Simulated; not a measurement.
A series of calculations on C₂H₂ClF₃

Part 1: Relaxation

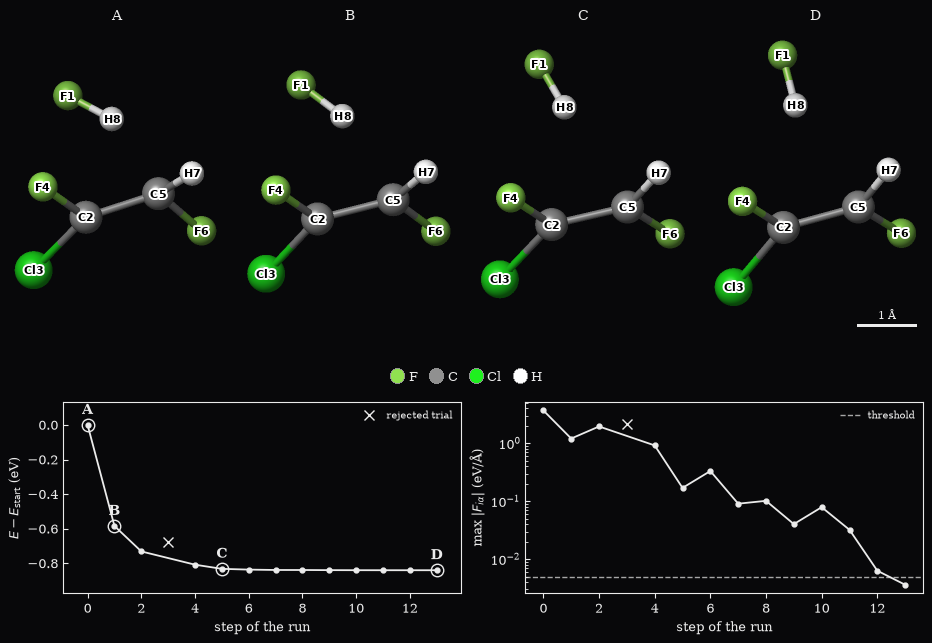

Frames of a relaxation of C$_{2}$H$_{2}$ClF$_{3}$ (started from a transition state, displaced along its imaginary mode), marked on the history of the run. The picture is a ball-and-stick view, seen face on.

Level of theory: RKS PBE0-D4/def2-TZVP.

Input
```yaml
crystal:
  periodic: [false, false, false]
  atoms:
    - {symbol: F, position_ang: [-1.835912, 0.406731, -0.213384]}
    - {symbol: C, position_ang: [0.248119, -0.722731, 0.139643]}
    - {symbol: Cl, position_ang: [0.085103, -1.705731, -1.230258]}
    - {symbol: F, position_ang: [-0.301012, -1.229947, 1.217271]}
    - {symbol: C, position_ang: [0.614325, 0.537201, 0.103520]}
    - {symbol: F, position_ang: [1.257493, 0.978406, -0.990804]}
    - {symbol: H, position_ang: [0.937715, 1.007750, 1.037293]}
    - {symbol: H, position_ang: [-1.005730, 0.728319, -0.063180]}
basis:
  gaussian: {orbitals: def2-TZVP}
hamiltonian: {xc: pbe0, dispersion: d4}
relax: {f_tol: 0.005, max_steps: 200}
```

Command:
```bash
dft run in.yaml --threads 4 --pin off --events-out ev --progress --plain --max-ram 9574MiB
```

### Describe the path.

After 12 accepted moves (13 points after the start) the energy has fallen by 0.840 eV. Largest force component: 3.7 eV/Å at the start, 0.0036 eV/Å at the end. The line search rejected the trial step at point 3 of the run, counted from 0. The largest move after the best rigid fit is that of F1, 0.76 Å. Largest moves by element: F 0.76 Å, H 0.41 Å, Cl 0.32 Å, C 0.25 Å. Among the contacts that change: C5–H8 1.640 → 2.258 Å, F1–H8 0.903 → 0.927 Å, C5–F6 1.344 → 1.325 Å, C2–C5 1.313 → 1.329 Å. Among the angles between lasting bonds that change: C2–C5–H7 118.1° → 122.8°, C2–C5–F6 118.1° → 121.4°. From step 0 to 1: F1 moves most (0.19 Å), energy −0.584 eV. From step 1 to 5: F1 moves most (0.39 Å), energy −0.248 eV. From step 5 to 13: F1 moves most (0.22 Å), energy −0.008 eV.

```json
{"step": "0", "E − E(0), eV": "0.0000", "largest force component, eV/Å": "3.6874", "note": ""}
{"step": "1", "E − E(0), eV": "-0.5839", "largest force component, eV/Å": "1.2081", "note": ""}
{"step": "2", "E − E(0), eV": "-0.7308", "largest force component, eV/Å": "1.9525", "note": ""}
{"step": "3", "E − E(0), eV": "-0.6751", "largest force component, eV/Å": "2.1701", "note": "rejected"}
{"step": "4", "E − E(0), eV": "-0.8075", "largest force component, eV/Å": "0.9190", "note": ""}
{"step": "5", "E − E(0), eV": "-0.8315", "largest force component, eV/Å": "0.1699", "note": ""}
{"step": "6", "E − E(0), eV": "-0.8360", "largest force component, eV/Å": "0.3322", "note": ""}
{"step": "7", "E − E(0), eV": "-0.8381", "largest force component, eV/Å": "0.0907", "note": ""}
{"step": "8", "E − E(0), eV": "-0.8383", "largest force component, eV/Å": "0.1016", "note": ""}
{"step": "9", "E − E(0), eV": "-0.8390", "largest force component, eV/Å": "0.0403", "note": ""}
{"step": "10", "E − E(0), eV": "-0.8394", "largest force component, eV/Å": "0.0789", "note": ""}
{"step": "11", "E − E(0), eV": "-0.8395", "largest force component, eV/Å": "0.0321", "note": ""}
{"step": "12", "E − E(0), eV": "-0.8395", "largest force component, eV/Å": "0.0063", "note": ""}
{"step": "13", "E − E(0), eV": "-0.8395", "largest force component, eV/Å": "0.0036", "note": ""}
```

Part 2: Relaxation

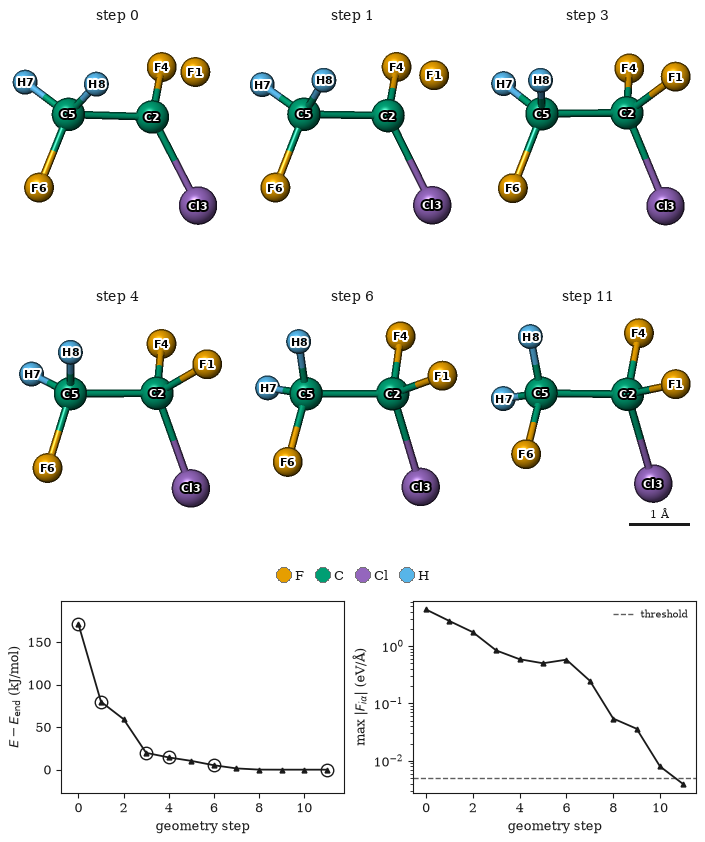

Frames of a relaxation of C$_{2}$H$_{2}$ClF$_{3}$ (started from a transition state, displaced along its imaginary mode), marked on the history of the run. The picture is a ball-and-stick view, seen at a tilt.

Level of theory: RKS PBE0-D4/def2-TZVP. Set-up: force threshold 0.005 eV/Å; at most 200 steps.

Describe the path.

The energy falls by 171.2 kJ/mol in 11 geometry steps. The largest force component goes from 4.4 to 0.0039 eV/Å. The atom that moves furthest after the best rigid fit is H8 (0.81 Å). By element the largest moves are H 0.81 Å, F 0.61 Å, Cl 0.48 Å, C 0.19 Å. Some distances before and after: F1–C2 1.599 → 1.337 Å, C5–H8 0.996 → 1.094 Å, C2–Cl3 1.698 → 1.765 Å, C2–F4 1.316 → 1.342 Å. Bond angles that change, for instance: C2–C5–H8 82.3° → 107.6°, H7–C5–H8 118.2° → 110.4°, Cl3–C2–C5 120.0° → 112.3°. Among other motions, groups turn about C2–C5 by about 50°. From step 0 to 1: H8 moves most (0.20 Å), energy −91.3 kJ/mol. From step 1 to 3: H8 moves most (0.34 Å), energy −60.1 kJ/mol. From step 3 to 4: H7 moves most (0.20 Å), energy −5.39 kJ/mol. From step 4 to 6: F6 moves most (0.29 Å), energy −9.19 kJ/mol. From step 6 to 11: F6 moves most (0.20 Å), energy −5.21 kJ/mol.

```csv
step,"E − E(0), kJ/mol","largest force component, eV/Å"
0,0.00,4.3691
1,-91.33,2.7494
2,-111.77,1.7564
3,-151.41,0.8428
4,-156.79,0.5918
5,-160.85,0.5036
6,-165.98,0.5815
7,-169.71,0.2497
8,-171.12,0.0546
9,-171.19,0.0363
10,-171.19,0.0080
11,-171.19,0.0039
```

Part 3: Reaction

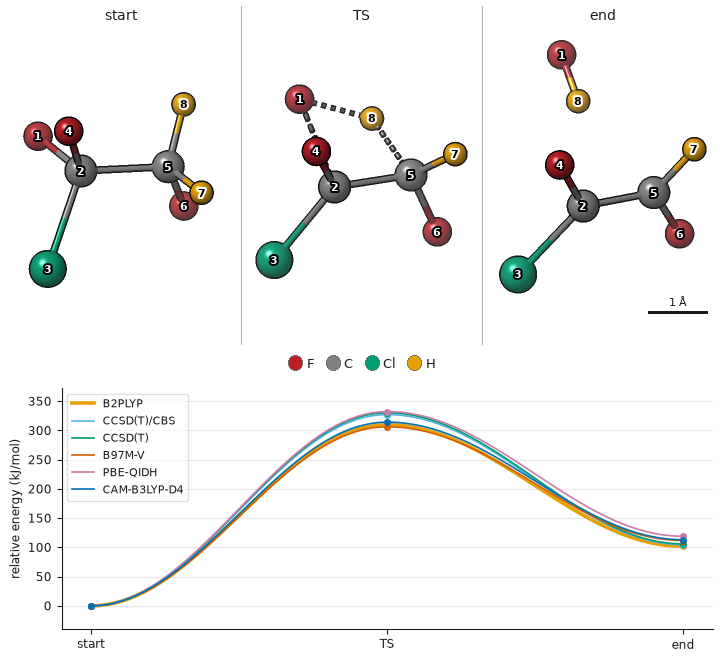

A reaction step of C₂H₂ClF₃, with its energy diagram. Style: ball-and-stick. Shown from a free direction. Dashed sticks mark bonds that form or break.

Stationary points at PBE0-D4/def2-TZVP, single-point energies with B2PLYP, CCSD(T)/CBS, CCSD(T), B97M-V, PBE-QIDH, CAM-B3LYP-D4 (def2-TZVPP where no basis is named). The energies are electronic, without zero-point or thermal terms, and both ends are the minima reached downhill from the saddle, with any fragments still in contact. CCSD(T)/CBS stands for a frozen-core estimate: MP2 correlation extrapolated from def2-TZVPP and def2-QZVPP, CCSD(T) minus MP2 from the smaller set.

Question: Describe the step and its energetics.

Answer: Counted by bonded pieces, the start holds C₂H₂ClF₃ and the end holds C₂HClF₂ + HF. From the start over the saddle to the end, a bond forms: F1–H8 (2.58 → 1.27 → 0.93 Å). Bonds break: F1–C2 (1.34 → 1.99 → 3.25 Å), C5–H8 (1.09 → 1.31 → 2.26 Å). The saddle has one imaginary mode, 1819i cm⁻¹. With B2PLYP the barrier is 309.7 kJ/mol from the start and 207.8 kJ/mol from the end, and the end lies 101.9 kJ/mol above the start.

| level | barrier from the start (kJ/mol) | barrier from the end (kJ/mol) | the end less the start (kJ/mol) |
| --- | --- | --- | --- |
| B2PLYP | 309.7 | 207.8 | 101.9 |
| CCSD(T)/CBS | 327.2 | 222.5 | 104.7 |
| CCSD(T) | 330.3 | 224.2 | 106.0 |
| B97M-V | 306.4 | 194.7 | 111.7 |
| PBE-QIDH | 332.4 | 213.4 | 119.0 |
| CAM-B3LYP-D4 | 314.3 | 201.2 | 113.1 |

Against CCSD(T)/CBS, CCSD(T) comes closest on the barrier from the start (+3.1 kJ/mol) and B97M-V misses most (−20.8 kJ/mol).

Run times: 20 of the runs behind this (inputs of 8 atoms) took 2.7 s to 2.6 min of wall time each (median 6.5 s), on 4 threads of virtual AMD Turin. Of these: CAM-B3LYP-D4/def2-TZVPP (3 runs), 2.7 to 3.3 s each; B97M-V/def2-TZVPP (3 runs), 6 to 6.5 s each; PBE0-D4/def2-TZVP (2 runs), 40 to 53 s each; PBE0-D4/def2-TZVP vibrational analysis (3 runs), 1.7 to 2.3 min each; CCSD(T)/def2-TZVPP (3 runs), 1.9 to 2.6 min each. The times give a sense of scale, and aren't a controlled comparison. The hosts were shared, so the times are rough. The program was a development build.
